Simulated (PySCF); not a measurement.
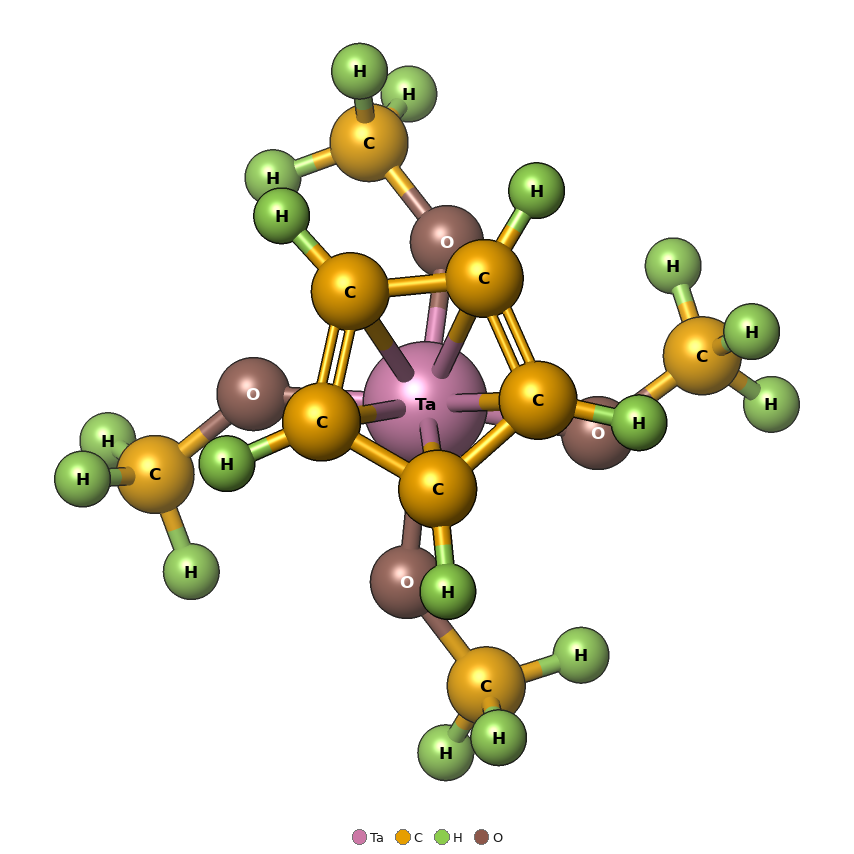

The species is neutral and a spin singlet. The geometry was computed by an optimisation with PBE0-D3(BJ)/def2-SVP. No frequency run is at hand to confirm it as a minimum. Method: B3LYP/def2-SVPD, gas phase, core potentials on Ta (PySCF 2.14.0). Excitations: vertical, linear response.

Predict the main results.

The species is C₉H₁₇O₄Ta (`C[O][Ta+]1234([O]C)([O]C)([O]C)<-[cH]5[cH]->1[cH]->2[cH-]->3[cH]->45`).
- dipole moment: 1.69 D
- HOMO energy (Kohn–Sham orbital): −6.74 eV
- LUMO energy (Kohn–Sham orbital): −1.51 eV
- HOMO–LUMO gap: 5.23 eV
- mean static polarisability: 167.0 bohr³
- lowest vertical singlet excitation: 4.17 eV
- its oscillator strength: 0.004
- brightest of the 10 lowest singlets: 5.15 eV
- its oscillator strength: 0.04

Cost: the TDDFT B3LYP/def2-SVPD run behind this (31 atoms in its input) took 2.9 min of wall time on 2 threads of Intel Xeon 6975P-C, with a peak memory of 3.5 GiB. The host was shared with other jobs, which can slow a run.
